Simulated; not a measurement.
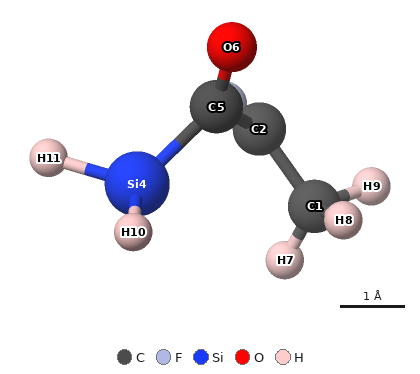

*The starting structure (ball-and-stick view, seen at a tilt; atoms are numbered from 1 in the order of the input).*

Bond lengths as drawn: C–C 1.42 to 1.49 Å, C–F 1.39 Å, C–H 1.04 to 1.16 Å, C–O 1.23 Å, C–Si 1.73 Å and H–Si 1.49 to 1.51 Å.

# Geometry relaxation, with input and output: C₃H₅FOSi (part 1 of 2)

The run: geometry relaxation of C₃H₅FOSi. Method and program: RKS PBE0/6-31G*.

It belongs to a series of runs on one base structure; here: end point B relaxed. Figures and captions count atoms from 1; the log counts them from 0 in places.

**Log**
```
The last accepted step is kept in [file] (removed where the run ends without a failure and the disk answers)
Engine: dft, x86_64-unknown-linux-gnu
Functional definition: PBE0
  parameter a = 0.25
  parameter kappa = 0.804
  parameter beta = 0.06672455060314922
  exchange = (1 - a)*pbe_x(kappa = kappa, mu = beta*pi^2/3) + a*exact_x
  correlation = pbe_c(beta = beta)
1105 factors; integrals over basis functions are off by at most 4.2e-4 eV
mean field evaluation 1: about -15811.5279 eV, gradient 4.6e1 eV
mean field evaluation 2: about -15767.3987 eV, gradient 1.3e2 eV
mean field evaluation 4: about -15815.2756 eV, gradient 1.6e1 eV
mean field evaluation 8: about -15816.3129 eV, gradient 2.7e-1 eV
mean field evaluation 16: about -15816.3411 eV, gradient 1.1e-3 eV
mean field -15816.34114201 eV, -581.2398162677 hartree, gradient 4.4e-5 eV, S^2 0.000000; 0 other end points of the search recorded, 0 dependent functions left out
the calculation of the forces begins
reference -15816.34116481 eV, -581.2398171057 hartree; 27, 27 occupied and 77, 77 virtual orbitals, 1105 factors
relax step   1: F+E_penalty+E_count = -15816.34114201 eV  Δ(F+E_penalty+E_count) = +0.000e0 eV  max|allowed force component| = 6.271e0 eV/Å  Δτ_max = 0.0000 Å  (33 SCF iters, accepted)
these checks for a lower state are left out or cut short: starts, cluster_reference, orbital_swaps, neighbouring_geometries, increment
1105 factors; integrals over basis functions are off by at most 3.9e-4 eV
mean field -15817.52084332 eV, -581.2831694912 hartree, gradient 1.3e-5 eV, S^2 0.000000; 0 other end points of the search recorded, 0 dependent functions left out
[... from here on the field's lines of each further geometry are left out, up to the last ...]
relax step   2: F+E_penalty+E_count = -15817.52084332 eV  Δ(F+E_penalty+E_count) = -1.180e0 eV  max|allowed force component| = 4.852e0 eV/Å  Δτ_max = 0.1946 Å  (40 SCF iters, accepted)
relax step   3: F+E_penalty+E_count = -15818.34474747 eV  Δ(F+E_penalty+E_count) = -8.239e-1 eV  max|allowed force component| = 1.774e0 eV/Å  Δτ_max = 0.2000 Å  (39 SCF iters, accepted)
relax step   4: F+E_penalty+E_count = -15818.70339649 eV  Δ(F+E_penalty+E_count) = -3.586e-1 eV  max|allowed force component| = 2.000e0 eV/Å  Δτ_max = 0.1948 Å  (37 SCF iters, accepted)
relax step   5: F+E_penalty+E_count = -15818.85207918 eV  Δ(F+E_penalty+E_count) = -1.487e-1 eV  max|allowed force component| = 5.409e-1 eV/Å  Δτ_max = 0.2000 Å  (32 SCF iters, accepted)
relax step   6: F+E_penalty+E_count = -15818.90509915 eV  Δ(F+E_penalty+E_count) = -5.302e-2 eV  max|allowed force component| = 4.109e-1 eV/Å  Δτ_max = 0.1034 Å  (32 SCF iters, accepted)
relax step   7: F+E_penalty+E_count = -15818.91665181 eV  Δ(F+E_penalty+E_count) = -1.155e-2 eV  max|allowed force component| = 1.435e-1 eV/Å  Δτ_max = 0.0403 Å  (33 SCF iters, accepted)
relax step   8: F+E_penalty+E_count = -15818.92082469 eV  Δ(F+E_penalty+E_count) = -4.173e-3 eV  max|allowed force component| = 3.177e-1 eV/Å  Δτ_max = 0.0802 Å  (33 SCF iters, accepted)
relax step   9: F+E_penalty+E_count = -15818.93675824 eV  Δ(F+E_penalty+E_count) = -1.593e-2 eV  max|allowed force component| = 2.423e-1 eV/Å  Δτ_max = 0.0715 Å  (33 SCF iters, accepted)
relax step  10: F+E_penalty+E_count = -15818.93877372 eV  Δ(F+E_penalty+E_count) = -2.015e-3 eV  max|allowed force component| = 1.959e0 eV/Å  Δτ_max = 0.1950 Å  (33 SCF iters, accepted)
relax step  11: F+E_penalty+E_count = -15818.96722332 eV  Δ(F+E_penalty+E_count) = -2.845e-2 eV  max|allowed force component| = 9.165e-1 eV/Å  Δτ_max = 0.0573 Å  (33 SCF iters, accepted)
relax step  12: F+E_penalty+E_count = -15818.97989019 eV  Δ(F+E_penalty+E_count) = -1.267e-2 eV  max|allowed force component| = 3.687e-1 eV/Å  Δτ_max = 0.1196 Å  (33 SCF iters, accepted)
relax step  13: F+E_penalty+E_count = -15819.00435359 eV  Δ(F+E_penalty+E_count) = -2.446e-2 eV  max|allowed force component| = 3.162e-1 eV/Å  Δτ_max = 0.1878 Å  (32 SCF iters, accepted)
relax step  14: F+E_penalty+E_count = -15819.01274204 eV  Δ(F+E_penalty+E_count) = -8.388e-3 eV  max|allowed force component| = 1.655e-1 eV/Å  Δτ_max = 0.0400 Å  (32 SCF iters, accepted)
relax step  15: F+E_penalty+E_count = -15819.01747004 eV  Δ(F+E_penalty+E_count) = -4.728e-3 eV  max|allowed force component| = 9.128e-2 eV/Å  Δτ_max = 0.0478 Å  (32 SCF iters, accepted)
relax step  16: F+E_penalty+E_count = -15819.01807546 eV  Δ(F+E_penalty+E_count) = -6.054e-4 eV  max|allowed force component| = 8.851e-2 eV/Å  Δτ_max = 0.0144 Å  (33 SCF iters, accepted)
relax step  17: F+E_penalty+E_count = -15819.01881295 eV  Δ(F+E_penalty+E_count) = -7.375e-4 eV  max|allowed force component| = 6.256e-2 eV/Å  Δτ_max = 0.0217 Å  (32 SCF iters, accepted)
relax step  18: F+E_penalty+E_count = -15819.01898752 eV  Δ(F+E_penalty+E_count) = -1.746e-4 eV  max|allowed force component| = 1.578e-2 eV/Å  Δτ_max = 0.0053 Å  (26 SCF iters, accepted)
the calculation of the forces begins
reference -15819.01904643 eV, -581.3382274402 hartree; 27, 27 occupied and 77, 77 virtual orbitals, 1105 factors
relax step  19: F+E_penalty+E_count = -15819.01902427 eV  Δ(F+E_penalty+E_count) = -3.675e-5 eV  max|allowed force component| = 8.123e-3 eV/Å  Δτ_max = 0.0040 Å  (27 SCF iters, accepted)
1105 factors; integrals over basis functions are off by at most 4.7e-4 eV
mean field evaluation 160: about -15819.0190 eV, gradient 1.5e-1 eV
```

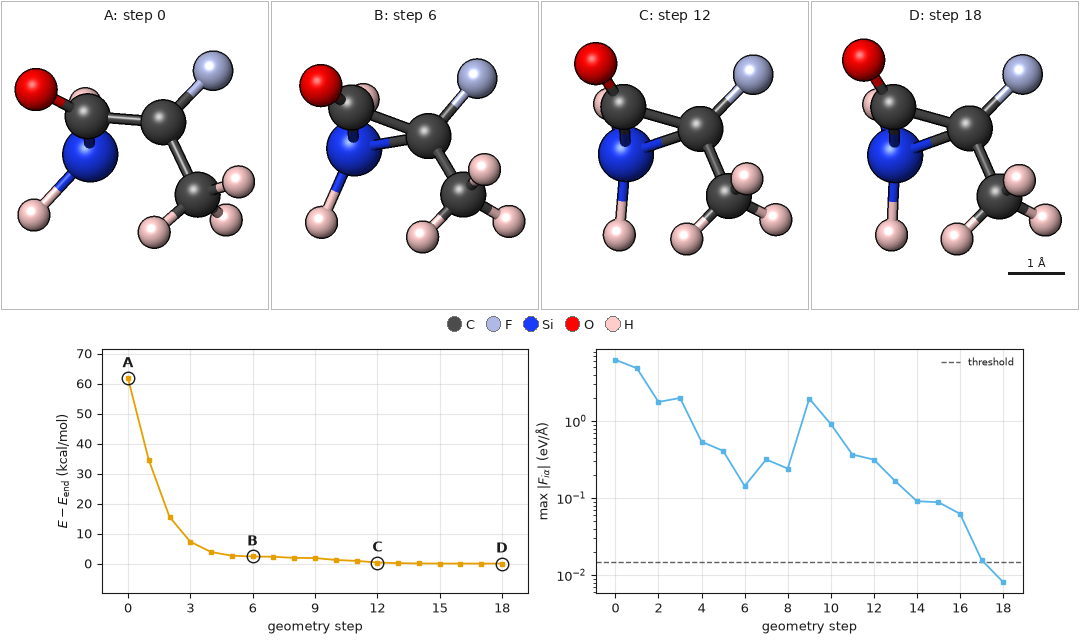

*Frames of the relaxation (ball-and-stick view, seen at a tilt) above the curves, on which the letters mark them (the first geometry is step 0 here and step 1 in the log).*

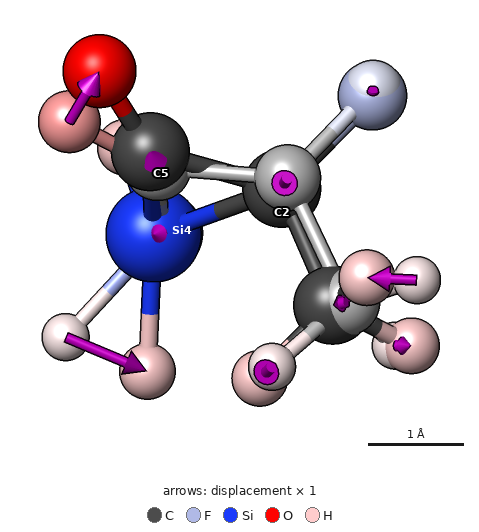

*Start (faint) and end (solid) with the displacements as pink arrows, at true length (ball-and-stick view, seen at a tilt). The two geometries are laid on each other by the best rigid fit.*

H10 moves most after the best rigid fit: 0.93 Å. Largest moves by element: H 0.93 Å, O 0.69 Å, C 0.49 Å, Si 0.19 Å, F 0.10 Å. Distances before and after: C2–Si4 2.426 → 1.943 Å, Si4–C5 1.730 → 1.921 Å, C2–C5 1.418 → 1.491 Å, C1–H9 1.160 → 1.096 Å. Among the angles that change: C2–C5–Si4 100.3° → 68.1°, C5–Si4–H10 113.0° → 130.9°, Si4–C5–O6 131.2° → 144.8°. Over 18 geometry steps the energy falls by 61.8 kcal/mol. The largest force component goes from 6.3 to 0.0081 eV/Å. (Atoms are counted from 1 in the order of the input.)

```
mean field -15819.01902427 eV, -581.3382266258 hartree, gradient 1.0e-5 eV, S^2 0.000000; 1 other end points of the search recorded, 0 dependent functions left out
the calculation of the forces begins
reference -15819.01904643 eV, -581.3382274402 hartree; 27, 27 occupied and 77, 77 virtual orbitals, 1105 factors
Total energy: -15819.01904643 eV, -581.3382274402 hartree
Atom 0 at    -1.175124    -0.295766    -0.233939 Å, force     0.003465    -0.001550     0.000694 eV/Å
Atom 1 at     0.042568     0.207800     0.518603 Å, force    -0.008123     0.000843    -0.002063 eV/Å
Atom 2 at    -0.151864     0.152263     1.870864 Å, force     0.002059     0.002450    -0.001784 eV/Å
Atom 3 at     1.673618    -0.157304    -0.471873 Å, force     0.002993     0.001299     0.001359 eV/Å
Atom 4 at     0.665892     1.427923    -0.068458 Å, force    -0.000215    -0.001789     0.001677 eV/Å
Atom 5 at     0.739639     2.598430     0.177913 Å, force     0.001092    -0.002648     0.000539 eV/Å
Atom 6 at    -1.360123    -1.344844     0.012958 Å, force    -0.000600    -0.000311     0.000658 eV/Å
Atom 7 at    -1.053793    -0.211284    -1.318913 Å, force     0.000175    -0.000882    -0.000222 eV/Å
Atom 8 at    -2.047466     0.300599     0.057178 Å, force     0.000611     0.000974     0.000279 eV/Å
Atom 9 at     1.551156    -1.133078    -1.589078 Å, force    -0.000697     0.002175     0.000138 eV/Å
Atom 10 at     2.973928    -0.222058     0.241904 Å, force    -0.000760    -0.000561    -0.001274 eV/Å
Dipole moment:    -0.054073    -0.562823    -0.354324 e Å
```

**Trajectory as extended XYZ (Å, eV, eV/Å), 19 frames, from step=1 to step=19**
```
11
Properties=species:S:1:pos:R:3:forces:R:3 step=1 energy=-15816.34114
C    -1.3340   -0.2926   -0.1123   -2.9200   3.3987   0.0245
C    -0.3099    0.5408    0.5758   -0.2634  -4.3922   1.7547
F    -0.1553    0.2359    1.9239   -0.3845   1.0377  -1.4719
Si    1.7436   -0.3027   -0.4024    1.9840  -2.9429  -0.9309
C     0.7851    1.1103   -0.1220    2.2487   6.2709  -0.5631
O     0.9805    2.2939   -0.4086   -1.1647  -0.5377   0.2628
H    -1.1805   -1.3228   -0.0410    0.0780  -1.6760   0.1581
H    -1.4297    0.0474   -1.1864    0.1589  -0.5126   1.0027
H    -2.3401   -0.0179    0.3958    1.1082  -0.6254  -0.8753
H     2.1349   -0.4707   -1.8496   -0.5423  -0.1105   0.2463
H     2.9638   -0.4990    0.4240   -0.3029   0.0900   0.3923
11
Properties=species:S:1:pos:R:3:forces:R:3 step=2 energy=-15817.52084
C    -1.3878   -0.2846   -0.1080   -0.5068   1.4909   0.1431
C    -0.2044    0.3788    0.5526    0.5003  -2.3455   1.1357
F    -0.1993    0.3000    1.9407    0.0782   0.1164  -1.7702
Si    1.8758   -0.2768   -0.4458    0.1801  -1.4945   0.3897
C     0.8846    1.1592   -0.0714   -0.2914   4.8524  -0.8021
O     0.8841    2.3517   -0.4099   -0.4877  -1.7424   0.6008
H    -1.3081   -1.3580   -0.0521   -0.0560  -0.4489   0.0079
H    -1.4382    0.0397   -1.1640    0.0611  -0.2538   0.2999
H    -2.3521    0.0145    0.3753    0.6210  -0.0302  -0.2033
H     2.0972   -0.5012   -1.9088   -0.0667  -0.0388   0.2289
H     3.0067   -0.5007    0.4884   -0.0321  -0.1057  -0.0304
11
Properties=species:S:1:pos:R:3:forces:R:3 step=3 energy=-15818.34475
C    -1.3505   -0.2763   -0.1162    0.0702   0.5416  -0.1343
C    -0.0700    0.2382    0.5064    0.3640  -1.1433   0.2024
F    -0.1367    0.2166    1.8872    0.4172  -0.0982  -0.7520
Si    1.8357   -0.2469   -0.4008   -0.4259  -0.5545   0.8550
C     0.8620    1.2734   -0.0813   -0.1901  -0.0449   0.0331
O     0.7582    2.4077   -0.4158   -0.5492   1.7735  -0.2220
H    -1.3850   -1.3636   -0.0425   -0.0404  -0.0900  -0.0224
H    -1.3725    0.0133   -1.1754   -0.0613  -0.1573   0.0456
H    -2.2683    0.1184    0.3625    0.4823   0.1299  -0.0296
H     2.0155   -0.5478   -1.8474   -0.0544  -0.2194   0.0904
H     2.9700   -0.5103    0.5205   -0.0124  -0.1374  -0.0663
11
Properties=species:S:1:pos:R:3:forces:R:3 step=4 energy=-15818.70340
C    -1.2957   -0.2691   -0.1455    0.4288  -0.4563   0.0185
C     0.0666    0.1190    0.4349   -1.9999   1.1514   0.1262
F    -0.0068    0.1043    1.8129    0.3827  -0.2171   0.1410
Si    1.7540   -0.2232   -0.3175    1.2659   0.3875  -0.3899
C     0.8153    1.4087   -0.1011    0.3853  -1.9999  -0.0963
O     0.6125    2.5347   -0.4106   -0.6050   1.1198   0.1125
H    -1.4252   -1.3643   -0.0554   -0.0069   0.3314  -0.0559
H    -1.3456   -0.0092   -1.2058   -0.0279  -0.0228  -0.0996
H    -2.1474    0.2085    0.3677    0.4865   0.1280   0.0069
H     1.9173   -0.6466   -1.7435   -0.1518  -0.2500   0.2209
H     2.9135   -0.5403    0.5608   -0.1576  -0.1720   0.0157
11
Properties=species:S:1:pos:R:3:forces:R:3 step=5 energy=-15818.85208
C    -1.2804   -0.2598   -0.1704    0.2148  -0.0112   0.3406
C     0.0648    0.1398    0.3932    0.1642   0.0890  -0.3170
F     0.1377   -0.0256    1.7655   -0.2607   0.2582   0.1623
Si    1.8028   -0.1246   -0.3537    0.1457  -0.5409  -0.5083
C     0.7755    1.4436   -0.1189   -0.4828  -0.3583   0.3898
O     0.4811    2.5856   -0.3138    0.0152   0.0314   0.0037
H    -1.4638   -1.3321    0.0010    0.0626   0.2053   0.0036
H    -1.3238   -0.0796   -1.2476   -0.0087   0.0684  -0.0281
H    -2.0729    0.3172    0.3254    0.0293  -0.0261  -0.1168
H     1.8877   -0.7884   -1.6965    0.1520   0.1756   0.1201
H     2.8498   -0.5535    0.6130   -0.0317   0.1088  -0.0499
11
Properties=species:S:1:pos:R:3:forces:R:3 step=6 energy=-15818.90510
C    -1.2834   -0.2541   -0.1587    0.0429   0.0240   0.0417
C     0.0515    0.1218    0.4133    0.4109   0.1568  -0.0006
F     0.0716    0.0371    1.7993   -0.0377  -0.0165  -0.2096
Si    1.8152   -0.1742   -0.3761   -0.2641   0.1194   0.0186
C     0.7526    1.3953   -0.1004   -0.0790  -0.1372  -0.0972
O     0.4561    2.5394   -0.3038    0.0399  -0.1816   0.1298
H    -1.4866   -1.3131    0.0223   -0.0393  -0.0367   0.0018
H    -1.3089   -0.0763   -1.2391   -0.0015  -0.0084   0.0171
H    -2.0700    0.3457    0.3125   -0.0117   0.0254  -0.0278
H     1.9682   -0.7495   -1.7486   -0.0269   0.0188   0.1444
H     2.8921   -0.5494    0.5765   -0.0336   0.0361  -0.0182
```

The PBE0/6-31G* relaxation behind this (11 atoms in its input) took 70 s (wall time) on 2 threads of Intel Xeon Platinum 8488C (Sapphire Rapids), with a peak memory of 0.24 GiB. Command: `dft run input.yaml --threads 2 --pin off --max-ram 3072MiB --backend cpu --events-out ev --progress --plain --runs-dir out`. The host was shared, and the program was a development build.
